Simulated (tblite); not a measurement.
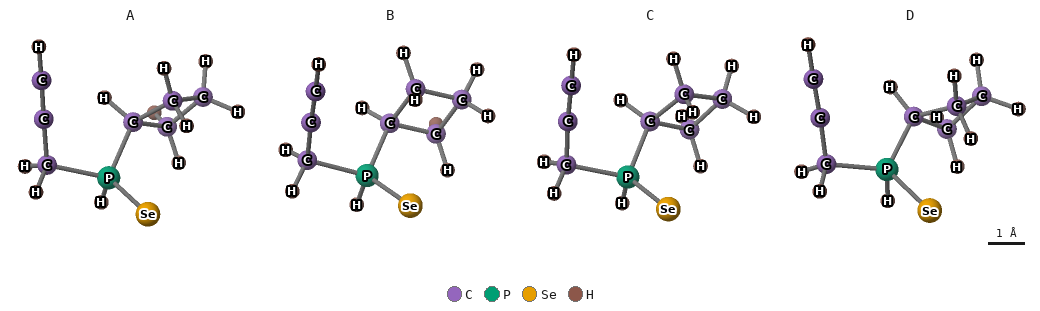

4 geometries from one relaxation of C7H11PSe, in shuffled order. A ball-and-stick model, seen from a free direction.

All numbers below come from GFN2-xTB geometry optimisation, gas phase (tblite). 

Order the frames from highest to lowest energy.

Answer. D, A, C, B. They are steps 0, 48, 77, 128, at +19.0 kcal/mol, +1.37 kcal/mol, +0.73 kcal/mol relative to the last. Over 128 geometry steps the energy falls by 19.0 kcal/mol. The largest moves after the best rigid fit, 1.54 Å, are those of H atoms. Largest moves by element: H 1.54 Å, C 0.97 Å, P 0.23 Å, Se 0.16 Å. Near-neighbour distances that change, for instance: C–P 1.799 → 1.852 Å, C–H 1.079 → 1.049 Å, H–P 1.430 → 1.404 Å, C–H 1.114 → 1.091 Å. Among the angles between lasting bonds that change: Se–P–H 95.3° → 114.6°, C–P–C 115.3° → 106.1°, P–C–H 117.1° → 109.7°. Groups turn about C–P by about 30°, C–P by about 30°, C–C by about 30°.
